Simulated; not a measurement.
## Dielectric response of CuCl (110) films

Aim: the electronic and static ε of zincblende CuCl (110) from films of several thicknesses in a field.

Program: an electronic-structure code. Level of theory: plane-wave DFT, PBEsol, built-in PAW. Results are calculated unless marked as measured.

## Step 1: Set-up

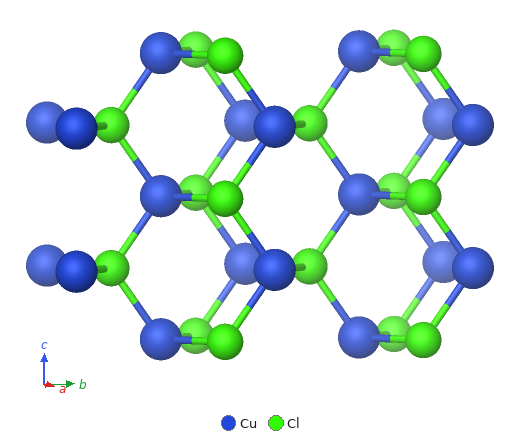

Start, viewed from the side, with the c axis up; copper blue, chlorine green. 1×2×1 cells are drawn. Some periodic images of atoms are drawn too.

The cell holds 10 atoms: 5 Cu and 5 Cl. Its edges and angles: a = 3.825 Å, b = 5.410 Å, c = 25.651 Å, α = 90.0°, β = 90.0°, γ = 90.0°. It derives from CuCl (zincblende CuCl). Vacuum lies along c.

## Step 2: Relaxation, 10 atoms, units 5

The structure is relaxed first, because levels and dipoles at a surface follow the positions of the outer atoms.

Input file input.yaml:

```yaml
crystal:
  lattice:
    - [3.82544769, 0.0, 0.0]
    - [0.0, 5.41, 0.0]
    - [0.0, 0.0, 25.6508953724]
  atoms:
    - { symbol: Cu, position: [0.5, 0.5, 0.3508649452] }
    - { symbol: Cl, position: [0.0, 0.75, 0.3508649452] }
    - { symbol: Cu, position: [0.0, 0.0, 0.4254324726] }
    - { symbol: Cl, position: [0.5, 0.25, 0.4254324726] }
    - { symbol: Cu, position: [0.5, 0.5, 0.5] }
    - { symbol: Cl, position: [0.0, 0.75, 0.5] }
    - { symbol: Cu, position: [0.0, 0.0, 0.5745675274] }
    - { symbol: Cl, position: [0.5, 0.25, 0.5745675274] }
    - { symbol: Cu, position: [0.5, 0.5, 0.6491350548] }
    - { symbol: Cl, position: [0.0, 0.75, 0.6491350548] }
kpoints:
  mp_grid: { grid: [8, 6, 1] }
hamiltonian:
  xc: pbesol
scf:
  occupations: { method: fixed }
  convergence: { dr2_threshold: 1.0e-09 }
efield:
  axis: 3
  dipole_correction: true
  ramp_position: 0.97
  ramp_width: 0.06
relax:
  f_tol: 0.003
  max_steps: 100
output:
  write_potential: true
  write_density: true
  volumetric_format: npy
```

Command:

```bash
$ dft run input.yaml --threads 4 --pin off --max-ram 12288MiB --backend cpu --events-out ev --progress --plain --runs-dir out
```

Numbers of over 12 decimals in the logs are rounded to 6 here.

The log of the run:

```text
Engine: dft, aarch64-unknown-linux-gnu
Pseudopotentials: kind: paw
Pseudopotential: Cu, paw, valence charge 19, recommended cutoff 420 eV (normal), Cu.paw
Pseudopotential: Cl, paw, valence charge 7, recommended cutoff 420 eV (normal), Cl.paw
Functional definition: PBEsol
  exchange = pbesol_x
  correlation = pbesol_c
Crystal: 10 atoms, lattice volume = 530.863 Å³
Basis set: ecut = 420 eV, 10379 PW (Γ), exchange–correlation on 54×80×360 points (8 copies of the dense FFT grid, shifted against one another)
Bands: 78, of which v1, the nominal top of the filled ones, is band 65 counted from 1 (64 counted from 0)
Symmetry: 2 space group operations
k-points: 20 of 48 (time reversal used)
Non-local potential: Cu, projectors of the file, l = 0: 3, l = 1: 2, l = 2: 3, l = 3: 1
Non-local potential: Cl, projectors of the file, l = 0: 2, l = 1: 2, l = 2: 2
PAW form: soft (Blöchl's): semilocal exchange-correlation on the pseudo side does not see the compensation charge
PAW frozen core: Cu, regenerated for the run's functional, and the local potential with it (the file was generated under x = pbe(κ = 0.804, μ = 0.219515), c = pbe(β = 0.066725))
PAW frozen core: Cl, regenerated for the run's functional, and the local potential with it (the file was generated under x = pbe(κ = 0.804, μ = 0.219515), c = pbe(β = 0.066725))
PAW one-centre angular grid: Cu, 590 points (default); XC on 64 Gauss nodes
PAW one-centre angular grid: Cl, 110 points (default); XC on 64 Gauss nodes
Initial density: superposition of atomic densities (neutral atoms: chi_scale 0, normalization atom), corrected by the library's trained network
Initial wavefunctions: pseudopotential atomic-orbital guess
Functional: x = pbesol(κ = 0.804, μ = 0.123457), c = pbesol(β = 0.046)
SCF iter   1: F=—  HF=-38250.259043 eV  |F-HF|=—  |Δ(HF+E_count)|=         —  Δρ=6.05e-3  dr2=1.25e-1  ethr=1.77e-3  p=-0.000 e·Å  D=-3.07e-14 V/Å  ΔV_dip=0.00 eV  dr2_dipole=5.45e-10  V_vac-E_F(+/−)=4.41/4.41 eV  ⟨swp⟩=6.0  Hψ=5192  notcnv=0  defer=219
efield: sawtooth ramp at fractional position 0.9700 (set: `efield.ramp_position`, or a place that a band, a saddle search or an elastic batch's reference lends), width 0.0600; the density the first Hamiltonian is built on has a dipole p = -0.000 e·Å; the dipole correction subtracts the counter field D = -3.07e-14 V/Å, which shifts the + side's vacuum level by +0.00 eV against the − side's; the planar-averaged density in the ramp window peaks in size at 1.1e-6 e/Å³
preconditioner: auto → Resta (q_TF=auto, 2.158 Å⁻¹)  ε∞=4.1  [insulator: Δε(μ)=0.506 eV  Ē_g=8.617 eV  n_scr=96 (ndim 8)  ℏωp=15.3 eV  f_vac=0.606  ε∞_Penn≈4.1  vacuum switching on, ρ_ref=5.4e-3 e/Å³]
SCF iter   2: F=—  HF=-38250.251235 eV  |F-HF|=—  |Δ(HF+E_count)|=   7.81e-3  Δρ=4.47e-3  dr2=7.24e-2  ethr=9.65e-5  p=0.000 e·Å  D=2.21e-6 V/Å  ΔV_dip=-0.00 eV  dr2_dipole=1.47e-10  V_vac-E_F(+/−)=4.64/4.64 eV  ⟨swp⟩=2.0  Hψ=2980  notcnv=0  defer=220  κ⁻¹=1.0e0(r=1)
density mixer auto → broyden: gapped, with many states about μ (density of states about μ 0.39 of a free-electron gas's, 96 screened modes)
SCF iter   3: F=—  HF=-38250.231058 eV  |F-HF|=—  |Δ(HF+E_count)|=   2.02e-2  Δρ=1.63e-3  dr2=9.73e-3  ethr=5.57e-5  p=0.000 e·Å  D=1.57e-6 V/Å  ΔV_dip=-0.00 eV  dr2_dipole=1.03e-10  V_vac-E_F(+/−)=4.49/4.49 eV  ⟨swp⟩=2.6  Hψ=2523  notcnv=0  defer=220  κ⁻¹=2.4e-2(r=2)
SCF iter   4: F=—  HF=-38250.229591 eV  |F-HF|=—  |Δ(HF+E_count)|=   1.47e-3  Δρ=3.14e-4  dr2=4.72e-4  ethr=7.49e-6  p=0.000 e·Å  D=5.27e-8 V/Å  ΔV_dip=-0.00 eV  dr2_dipole=1.02e-12  V_vac-E_F(+/−)=4.51/4.51 eV  ⟨swp⟩=2.0  Hψ=2273  notcnv=0  defer=220  κ⁻¹=8.5e-4(r=3)
SCF iter   5: F=—  HF=-38250.229770 eV  |F-HF|=—  |Δ(HF+E_count)|=   1.79e-4  Δρ=2.64e-4  dr2=3.06e-4  ethr=3.63e-7  p=0.000 e·Å  D=1.94e-7 V/Å  ΔV_dip=-0.00 eV  dr2_dipole=4.26e-13  V_vac-E_F(+/−)=4.50/4.50 eV  ⟨swp⟩=2.0  Hψ=2243  notcnv=0  defer=220  κ⁻¹=6.2e-4(r=4)
SCF iter   6: F=—  HF=-38250.229825 eV  |F-HF|=—  |Δ(HF+E_count)|=   5.49e-5  Δρ=7.17e-5  dr2=4.41e-5  ethr=2.36e-7  p=0.000 e·Å  D=1.89e-7 V/Å  ΔV_dip=-0.00 eV  dr2_dipole=1.55e-12  V_vac-E_F(+/−)=4.50/4.50 eV  ⟨swp⟩=2.0  Hψ=2223  notcnv=0  defer=212  κ⁻¹=6.3e-5(r=5)
SCF iter   7: F=—  HF=-38250.229834 eV  |F-HF|=—  |Δ(HF+E_count)|=   9.05e-6  Δρ=9.91e-5  dr2=2.91e-5  ethr=3.39e-8  p=-0.000 e·Å  D=-6.73e-8 V/Å  ΔV_dip=0.00 eV  dr2_dipole=1.01e-13  V_vac-E_F(+/−)=4.50/4.50 eV  ⟨swp⟩=2.0  Hψ=2324  notcnv=0  defer=188  κ⁻¹=6.1e-6(r=6)
SCF iter   8: F=—  HF=-38250.229832 eV  |F-HF|=—  |Δ(HF+E_count)|=   1.84e-6  Δρ=1.84e-5  dr2=1.20e-6  ethr=2.24e-8  p=-0.000 e·Å  D=-5.07e-8 V/Å  ΔV_dip=0.00 eV  dr2_dipole=8.37e-14  V_vac-E_F(+/−)=4.50/4.50 eV  ⟨swp⟩=2.0  Hψ=2223  notcnv=0  defer=172  κ⁻¹=4.0e-6(r=7)
SCF iter   9: F=—  HF=-38250.229564 eV  |F-HF|=—  |Δ(HF+E_count)|=   2.68e-4  Δρ=1.53e-5  dr2=6.49e-7  ethr=9.26e-10  p=-0.000 e·Å  D=-3.19e-8 V/Å  ΔV_dip=0.00 eV  dr2_dipole=3.49e-14  V_vac-E_F(+/−)=4.50/4.50 eV  ⟨swp⟩=2.1  Hψ=2177  notcnv=0  defer=159  κ⁻¹=2.3e-7(r=8)
SCF iter  10: F=—  HF=-38250.229564 eV  |F-HF|=—  |Δ(HF+E_count)|=   2.32e-7  Δρ=1.11e-5  dr2=3.72e-7  ethr=4.99e-10  p=0.000 e·Å  D=1.45e-8 V/Å  ΔV_dip=-0.00 eV  dr2_dipole=2.13e-14  V_vac-E_F(+/−)=4.50/4.50 eV  ⟨swp⟩=2.2  Hψ=1995  notcnv=0  defer=159  κ⁻¹=4.2e-8(r=8)
SCF iter  11: F=—  HF=-38250.229564 eV  |F-HF|=—  |Δ(HF+E_count)|=   5.36e-8  Δρ=1.06e-6  dr2=3.83e-9  ethr=2.86e-10  p=-0.000 e·Å  D=-7.50e-9 V/Å  ΔV_dip=0.00 eV  dr2_dipole=1.43e-15  V_vac-E_F(+/−)=4.50/4.50 eV  ⟨swp⟩=2.0  Hψ=1924  notcnv=0  defer=159  κ⁻¹=3.2e-7(r=8)
SCF iter  12: F=—  HF=-38250.229564 eV  |F-HF|=—  |Δ(HF+E_count)|=   4.38e-9  Δρ=8.34e-7  dr2=2.35e-9  ethr=1.00e-12  p=-0.000 e·Å  D=-4.15e-9 V/Å  ΔV_dip=0.00 eV  dr2_dipole=1.19e-15  V_vac-E_F(+/−)=4.50/4.50 eV  ⟨swp⟩=8.0  Hψ=8867  notcnv=0  κ⁻¹=2.0e-7(r=8)
SCF iter  13: F=-38250.229564 eV  HF=-38250.229564 eV  |F-HF|=1.46e-11  |Δ(HF+E_count)|=   2.99e-9  Δρ=2.31e-7  dr2=2.76e-10  ethr=1.00e-12  p=0.000 e·Å  D=5.31e-9 V/Å  ΔV_dip=-0.00 eV  dr2_dipole=2.88e-15  V_vac-E_F(+/−)=4.50/4.50 eV  ⟨swp⟩=5.0  Hψ=8281  notcnv=0
SCF 1 converged in 13 iterations: F = -38250.229564 eV  dr2 = 2.76e-10
  greatest PAW one-centre occupation: 1.000 electrons in one spin orbital (limit 2), on the Cu atom at site 0 (counted from 0), in its partial waves of l = 0
relax step   1: F+E_penalty+E_count = -38250.22956409 eV  Δ(F+E_penalty+E_count) = +0.000e0 eV  max|allowed force component| = 8.756e-1 eV/Å  Δτ_max = 0.0000 Å  (13 SCF iters, accepted)
Initial density: handed on by an earlier stage of this run
[...]
relax step   8: F+E_penalty+E_count = -38251.44611547 eV  Δ(F+E_penalty+E_count) = -2.456e-3 eV  max|allowed force component| = 1.033e-2 eV/Å  Δτ_max = 0.0376 Å  (11 SCF iters, accepted)
relax step   9: F+E_penalty+E_count = -38251.44609400 eV  Δ(F+E_penalty+E_count) = +2.147e-5 eV  max|allowed force component| = 1.839e-2 eV/Å  Δτ_max = 0.0085 Å  (9 SCF iters, rejected (line search))
relax step  10: F+E_penalty+E_count = -38251.44618841 eV  Δ(F+E_penalty+E_count) = -7.293e-5 eV  max|allowed force component| = 4.269e-3 eV/Å  Δτ_max = 0.0041 Å  (9 SCF iters, accepted)
SCF iter   1: F=—  HF=-38251.446503 eV  |F-HF|=—  |Δ(HF+E_count)|=         —  Δρ=5.85e-5  dr2=9.59e-6  ethr=9.00e-8  p=-0.000 e·Å  D=-8.77e-8 V/Å  ΔV_dip=0.00 eV  dr2_dipole=7.63e-14  V_vac-E_F(+/−)=5.23/5.23 eV  ⟨swp⟩=2.1  Hψ=2853  notcnv=0  defer=220
efield: sawtooth ramp at fractional position 0.9700 (set: `efield.ramp_position`, or a place that a band, a saddle search or an elastic batch's reference lends), width 0.0600; the density the first Hamiltonian is built on has a dipole p = -0.000 e·Å; the dipole correction subtracts the counter field D = -8.77e-8 V/Å, which shifts the + side's vacuum level by +0.00 eV against the − side's; the planar-averaged density in the ramp window peaks in size at 2.5e-6 e/Å³
preconditioner: auto → Resta (q_TF=auto, 2.158 Å⁻¹)  ε∞=3.7  [insulator: Δε(μ)=1.100 eV  Ē_g=9.288 eV  n_scr=96 (ndim 8)  ℏωp=15.3 eV  f_vac=0.644  ε∞_Penn≈3.7  vacuum switching on, ρ_ref=6.3e-3 e/Å³]
SCF iter   2: F=—  HF=-38251.446199 eV  |F-HF|=—  |Δ(HF+E_count)|=   3.04e-4  Δρ=3.28e-5  dr2=2.85e-6  ethr=7.38e-9  p=-0.000 e·Å  D=-5.38e-8 V/Å  ΔV_dip=0.00 eV  dr2_dipole=4.47e-16  V_vac-E_F(+/−)=5.23/5.23 eV  ⟨swp⟩=2.0  Hψ=2467  notcnv=0  defer=187  κ⁻¹=1.0e0(r=1)
density mixer auto → broyden: gapped, where msr1 would fit the directions that read negative (density of states about μ 0.20 of a free-electron gas's, 96 screened modes)
SCF iter   3: F=—  HF=-38251.446199 eV  |F-HF|=—  |Δ(HF+E_count)|=   3.43e-7  Δρ=2.80e-5  dr2=2.54e-6  ethr=2.19e-9  p=-0.000 e·Å  D=-5.04e-8 V/Å  ΔV_dip=0.00 eV  dr2_dipole=2.55e-15  V_vac-E_F(+/−)=5.23/5.23 eV  ⟨swp⟩=2.0  Hψ=2728  notcnv=0  defer=187  κ⁻¹=2.7e-1(r=2)
SCF iter   4: F=—  HF=-38251.446198 eV  |F-HF|=—  |Δ(HF+E_count)|=   5.70e-7  Δρ=3.77e-6  dr2=5.64e-8  ethr=1.95e-9  p=-0.000 e·Å  D=-4.16e-8 V/Å  ΔV_dip=0.00 eV  dr2_dipole=4.12e-20  V_vac-E_F(+/−)=5.23/5.23 eV  ⟨swp⟩=2.0  Hψ=2672  notcnv=0  defer=187  κ⁻¹=4.9e-3(r=3)
SCF iter   5: F=—  HF=-38251.446198 eV  |F-HF|=—  |Δ(HF+E_count)|=   1.68e-8  Δρ=2.97e-6  dr2=2.83e-8  ethr=4.34e-11  p=-0.000 e·Å  D=-4.12e-8 V/Å  ΔV_dip=0.00 eV  dr2_dipole=2.28e-15  V_vac-E_F(+/−)=5.23/5.23 eV  ⟨swp⟩=2.5  Hψ=2377  notcnv=0  defer=187  κ⁻¹=2.6e-3(r=4)
SCF iter   6: F=—  HF=-38251.446198 eV  |F-HF|=—  |Δ(HF+E_count)|=   3.66e-9  Δρ=6.31e-7  dr2=1.69e-9  ethr=2.18e-11  p=-0.000 e·Å  D=-3.62e-8 V/Å  ΔV_dip=0.00 eV  dr2_dipole=1.41e-16  V_vac-E_F(+/−)=5.23/5.23 eV  ⟨swp⟩=2.0  Hψ=1944  notcnv=0  defer=187  κ⁻¹=1.4e-4(r=5)
SCF iter   7: F=-38251.446198 eV  HF=-38251.446198 eV  |F-HF|=7.28e-12  |Δ(HF+E_count)|=   1.74e-9  Δρ=3.14e-7  dr2=3.75e-10  ethr=1.00e-12  p=-0.000 e·Å  D=-3.34e-8 V/Å  ΔV_dip=0.00 eV  dr2_dipole=4.53e-18  V_vac-E_F(+/−)=5.23/5.23 eV  ⟨swp⟩=7.3  Hψ=8530  notcnv=0
SCF 11 converged in 7 iterations: F = -38251.446198 eV  dr2 = 3.75e-10
relax step  11: F+E_penalty+E_count = -38251.44619799 eV  Δ(F+E_penalty+E_count) = -9.582e-6 eV  max|allowed force component| = 7.698e-4 eV/Å  Δτ_max = 0.0016 Å  (7 SCF iters, accepted)
NSCF: frozen V_eff on 20 k-points
the band table was solved once a step of the walk had ended and its energy, with any forces and stress, was formed, with the checks that follow a solve (8447 applications of the Hamiltonian). They found nothing against the state; the energy, forces and stress were not computed again (output.eigenvalues in the input reference)
WARN: The output density's exchange-correlation potential varies sharply where the density is thin. Do not read a vacuum level from v_tot or v_xc, or from such a field of the output density. On a cell that repeats whose density bears no net charge and no dipole along the vacuum's axis use v_es (v_loc + v_h of the components); under efield.dipole_correction with no amplitude use v_es + v_field, which holds any externa [...]
SCF converged after 7 iterations
Stability not checked: this state was not tested for a lower state beside it, because the mixer in use, unlike msr1, does not test its closes by its own steps (another_mixer; see scf.mixing.algorithm and scf.lower_state_search)
Free energy (F): -38251.446198 eV
Harris-Foulkes:  -38251.446198 eV  (|F-HF|=7.28e-12)
Internal energy: -38251.446198 eV  (E = F + TS)
E sigma→0 (E₀):  -38251.446198 eV
Fermi energy:    -0.678613 eV
Dipole field:    D = -0.000000 V/Å  (p = -0.000000 e·Å, saw-weighted, corrected)
Work function:   Φ+ = 5.2312 eV   Φ− = 5.2312 eV
Levels:          The Fermi level and band energies are counted from a zero that moves with the ramp; work functions are not
--- Per-component energies (eV) ---
  E_band       = -3641.463525
  E_kinetic    = 2307.259553
  E_local      = -178159.684284  (includes V_loc(G=0)·N_el)
  E_nonlocal   = 2177.937926
  E_hartree    = 86775.477134
  E_xc         = -962.283475
  E_vxc        = -1167.225456  (∫ρ·V_xc dr)
  E_paw        = -11404.345750  (= ΣΔE_a)
  E_vpaw       = -2350.705708  (= ΣTr[D̂ρ^β])
  E_aug_tail   = 0.001675  (compensation charges beyond the density's cutoff)
  E_efield     = 0.000000  (sawtooth field / dipole correction)
  E_vefield    = 0.000000  (∫n·V_field dr)
  E_ewald      = 61012.767851
  E_core_change = 1.423172  (= ΣΔE_core)
  E_smearing   = -0.000000  (= −TS)
  E_closure    = -0.000000  (closes the sum)
  Σ components = -38251.446198   (vs F -38251.446198, Δ=0.00e0)
--- Forces (eV/Å), atoms counted from 1 ---
  atom   1  Cu     0.00000000    -0.00008597     0.00041203
  atom   2  Cl     0.00000000    -0.00018747    -0.00022135
  atom   3  Cu    -0.00000000     0.00076974    -0.00007047
  atom   4  Cl     0.00000000    -0.00031779     0.00007630
  atom   5  Cu     0.00000000     0.00022720     0.00000088
  atom   6  Cl     0.00000000    -0.00058517     0.00000022
  atom   7  Cu    -0.00000000     0.00076880     0.00007165
  atom   8  Cl     0.00000000    -0.00031712    -0.00007617
  atom   9  Cu     0.00000000    -0.00008604    -0.00041344
  atom  10  Cl     0.00000000    -0.00018713     0.00022036
  max |Σ_I F_I| component: 9.50e-7 eV/Å
--- Band table (eV; the first three rows and the last of 20) ---
  k-point 0: bands = [... 61 lower, -0.9184, -0.8384, -0.7191, -0.6786, 0.4216, 1.6109, 2.6860, 3.1445, ... 9 higher]
  k-point 1: bands = [... 61 lower, -0.9586, -0.9009, -0.7716, -0.7499, 0.6548, 1.7011, 2.7220, 3.0450, ... 9 higher]
  k-point 2: bands = [... 61 lower, -1.0599, -1.0593, -0.9274, -0.9195, 1.2425, 1.9761, 2.6223, 2.9804, ... 9 higher]
  k-point 19: bands = [... 61 lower, -1.3775, -1.2767, -1.2475, -1.2394, 2.8764, 2.8799, 2.9523, 3.4728, ... 9 higher]
--- Relaxed structure (11 steps of the walk, 10 accepted, 0 SCFs on fresh bases) ---
  F+E_penalty+E_count = -38251.44619799 eV   max|allowed force component| = 7.698e-4 eV/Å
  atoms:
    - { symbol: Cu, position: [0.500000, 0.603191, 0.391649] }
    - { symbol: Cl, position: [1.6464474454308397e-18, 0.717973, 0.353077] }
    - { symbol: Cu, position: [-1.7199156707849125e-18, -0.039593, 0.423122] }
    - { symbol: Cl, position: [0.500000, 0.222581, 0.430121] }
    - { symbol: Cu, position: [0.500000, 0.504497, 0.500000] }
    - { symbol: Cl, position: [0, 0.737201, 0.500000] }
    - { symbol: Cu, position: [1.7198744005380136e-18, -0.039594, 0.576878] }
    - { symbol: Cl, position: [0.500000, 0.222581, 0.569879] }
    - { symbol: Cu, position: [0.500000, 0.603191, 0.608351] }
    - { symbol: Cl, position: [-1.6464348426358247e-18, 0.717973, 0.646923] }
```

Run time: 4 min. Hardware: 4 threads of Arm Neoverse V2, shared host; peak memory 1.4 GiB.

Step by step:

```tsv
step	energy less that of the first step (eV)	largest force component (eV/Å)
1	0.0000	0.8756
2	-0.3856	0.7075
3	-0.7414	0.4683
4	-0.9503	0.3754
5	-1.0922	0.2527
6	-1.1805	0.1209
7	-1.2141	0.0541
8	-1.2166	0.0103
9	-1.2165	0.0184
10	-1.2166	0.0043
11	-1.2166	0.0008
```

Relaxation step 9 was tried and not accepted.

Forces are held to the 2 operations that the run works with; a distortion that breaks them can't arise in this run.

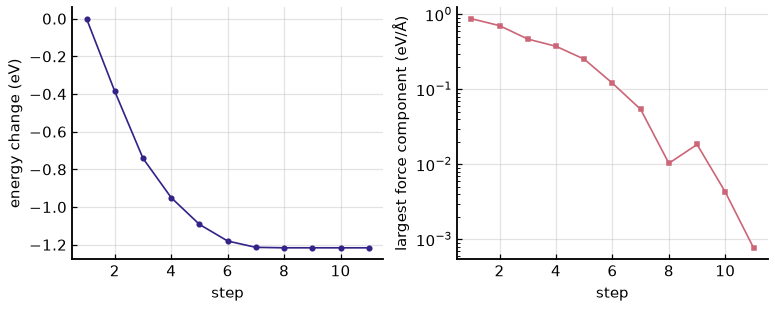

Energy and largest force along the relaxation.

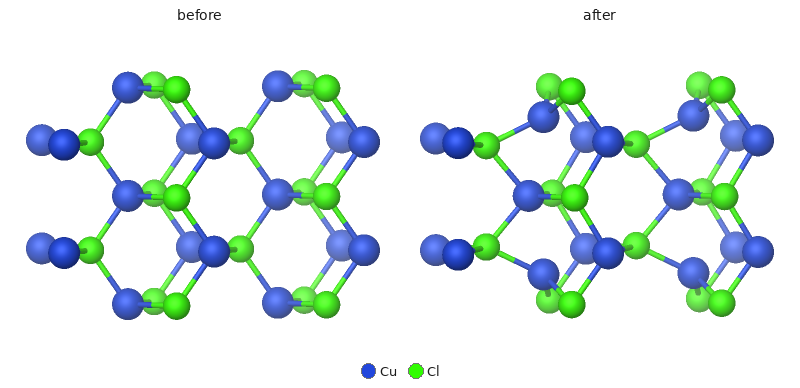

The structure before and after the relaxation, drawn at the same scale.

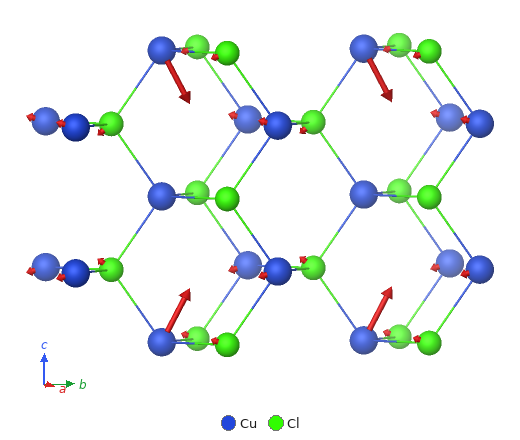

Displacements in the relaxation, exaggerated; the longest in the cell stands for 1.19 Å. 1×2×1 cells are drawn. Some periodic images of atoms are drawn too.

The atoms that moved most (Å):

```tsv
atom	dx	dy	dz	length
Cu9	0.000	0.558	-1.046	1.186
Cu1	0.000	0.558	1.046	1.186
Cu7	0.000	-0.214	0.059	0.222
Cu3	0.000	-0.214	-0.059	0.222
Cl8	0.000	-0.148	-0.120	0.191
Cl4	0.000	-0.148	0.120	0.191
Cl10	0.000	-0.173	-0.057	0.182
Cl2	0.000	-0.173	0.057	0.182
```

Numbers from this step:

```
gap on the k-mesh             : 1.100 eV
dipole along the normal       : -1.03e-7 e·Å
ionisation energy, upper face : 5.231 eV
electron affinity, upper face : 4.131 eV
```

Running mean over 1.913 Å of the planar mean; the ramp of the sawtooth is left out. Table of electron's electrostatic potential energy less the highest filled level by z:

```tsv
z (Å)	electron's electrostatic potential energy less the highest filled level (eV)
3	5.23
4	5.23
5	5.23
6	5.23
7	5.15
8	3.47
9	-0.517
10	-4.82
11	-5.06
12	-3.52
13	-3.32
14	-3.74
15	-5.74
16	-3.45
17	0.951
18	4.47
19	5.20
20	5.23
21	5.23
22	5.23
```

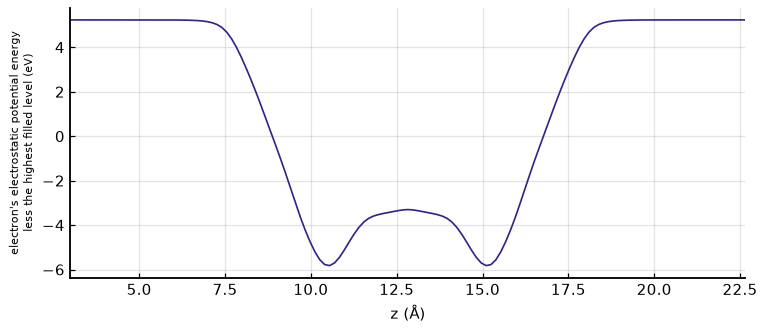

Electron's electrostatic potential energy less the highest filled level against z.

The relaxation took 11 steps and lowered the energy by 1.2 eV; the largest force on the free atoms ends at 7.7e-4 eV/Å.

The gap is 1.10 eV, with the valence edge 5.23 eV and the conduction edge 4.13 eV under the upper vacuum level.

[end of part 1 of 6]

[Logs are printed without paths, hosts, clocks, repeated set-up lines and the standing remarks that a program may print on its own settings, such as how far it seeks lower states.]

[Hosts, paths, dates, database ids (printed as entryN), source tags and the programs' standing remarks are cut or masked in the printed files.]

[Maps of the electrostatic potential energy from the program leave out the sawtooth potential of an applied field or a dipole correction, so their vacuum need not be flat; planar profiles and work functions include it.]
